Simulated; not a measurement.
# Bands of In₂S₃ along high-symmetry lines

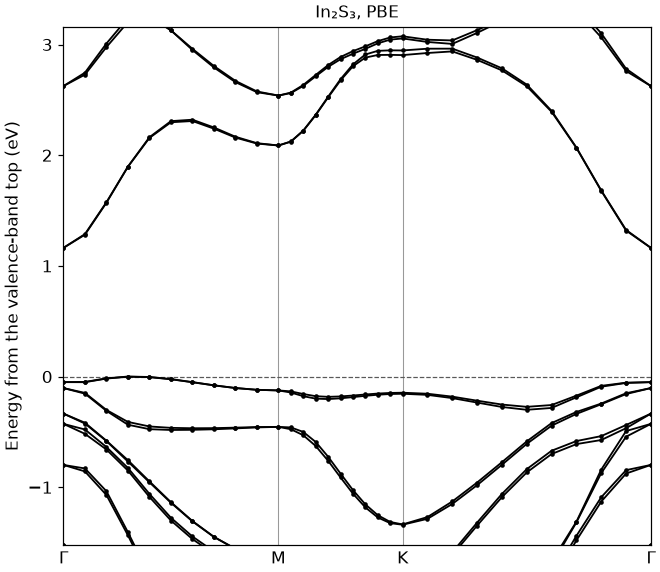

A single layer of In₂S₃ with a hexagonal cell, 6.4 Å from its lowest to its highest nuclei, with a = 3.928 Å in the plane. These bands were calculated with the PBE functional and spin–orbit coupling (a plane-wave cutoff of 420 eV and 6 × 6 × 1 k-points). Dots are the computed points. Zero is the top of the valence band.

On the lines shown, the highest filled state is between Γ and M (about 30 % of the way from Γ), the lowest empty one at Γ. That makes an indirect gap of 1.16 eV. Vertical transitions start at 1.21 eV, at Γ. PBE as a rule gives too small a gap, so the measured one is probably larger.

Measured cost: 22 s on 8 threads of Intel Xeon 6975P-C (Granite Rapids), shared host (SCF and bands, PBE, spin-orbit, In2S3, 5 atoms, k-mesh 6×6×1, cutoff 420 eV).
